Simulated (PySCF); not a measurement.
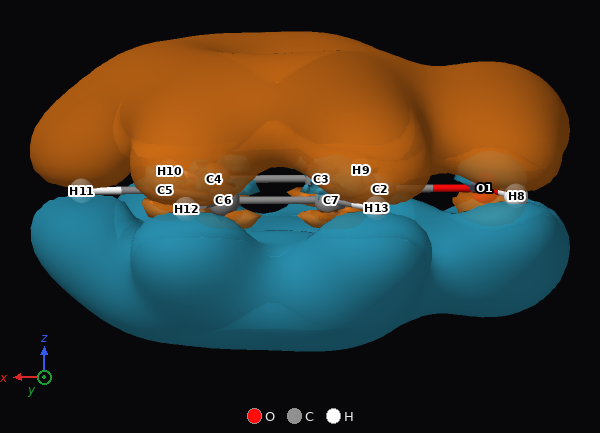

Figure. C6H6O, SMILES `Oc1ccccc1`. Change of the electron density in a uniform field of 0.41 V/Å, surfaces at ±0.001 e/Å³ (light blue: gain, orange: loss).

Method: B3LYP/def2-SVPD; geometry: GFN2-xTB; program: PySCF. No frequency check shows the geometry to be a minimum.

> Along which Cartesian direction does the field point?

Along +z: electrons gather on the −z side, against the field.

> What dipole is induced, and what polarisability does it imply?

The induced dipole is 0.90 D (along the field); α along this axis, from the fields in both directions, is 44 bohr³ (6.6 Å³).

> Which atoms gain and lose the most charge?

Hardly any: no atom's Hirshfeld charge changes by as much as 0.002 e. The density shifts from one side of each atom to the other; 0.092 electrons are displaced in all.

Timing: the PySCF run behind this (13 atoms in its input) took 68 s of wall time on one thread of Intel Xeon Platinum 8259CL (Skylake/Cascade Lake). The host was shared, so the time is rough.
